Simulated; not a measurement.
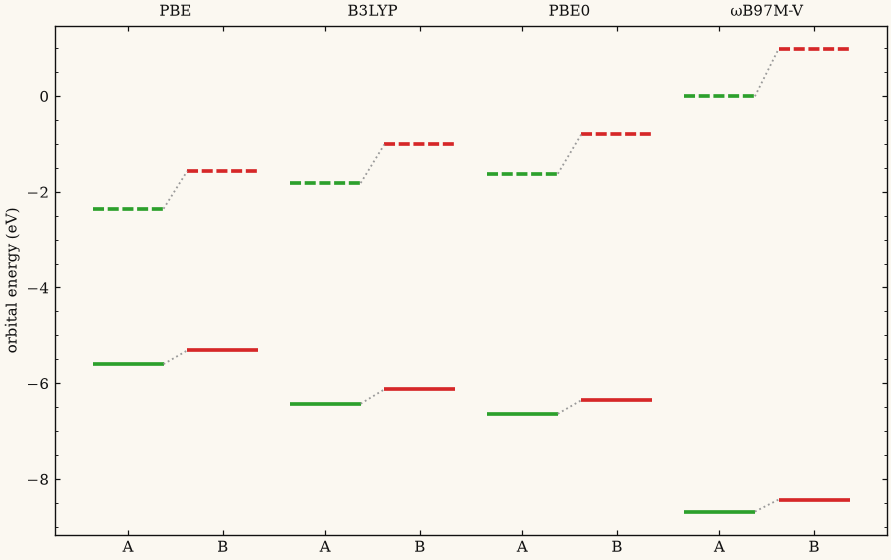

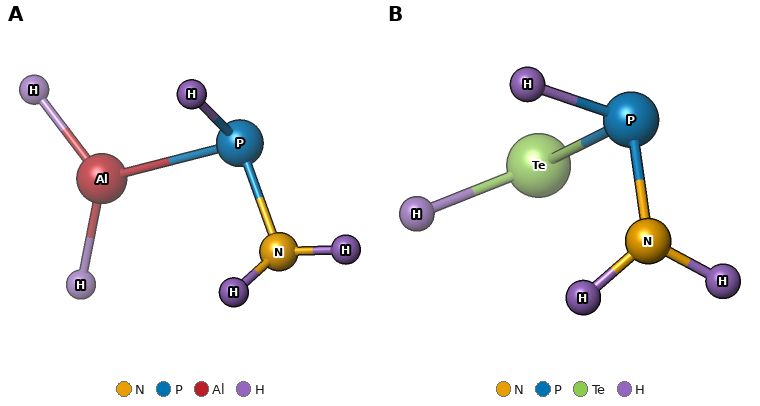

One change: A, AlPNH₅ (SMILES N[PH][AlH2]), becomes B, PNH₄Te (SMILES NP[TeH]). AlH₂ on P is replaced by TeH. HOMO (solid) and LUMO (dashed) computed in def2-TZVPP at PBE0-D4/def2-TZVP geometries, both minima by their frequencies, gas phase. Empty levels above zero depend strongly on the basis.

> What does the change do to HOMO and LUMO?

PBE: the HOMO rises by 0.28 eV, the LUMO rises by 0.79 eV, and the separation goes from 3.24 to 3.75 eV. B3LYP: the HOMO rises by 0.30 eV, the LUMO rises by 0.81 eV, and the separation goes from 4.61 to 5.12 eV. PBE0: the HOMO rises by 0.29 eV, the LUMO rises by 0.83 eV, and the separation goes from 5.02 to 5.56 eV. ωB97M-V: the HOMO rises by 0.25 eV, the LUMO rises by 0.99 eV, and the separation goes from 8.68 to 9.41 eV.

> Do the functionals agree on the effect?

They agree on the direction for both levels; the HOMO shift lies between 0.25 and 0.30 eV and the LUMO shift between 0.79 and 0.99 eV, while the separations themselves differ by up to 5.7 eV between functionals.

Caveats: core potentials past krypton; spin-orbit coupling is left out, and with Te it can shift these values.
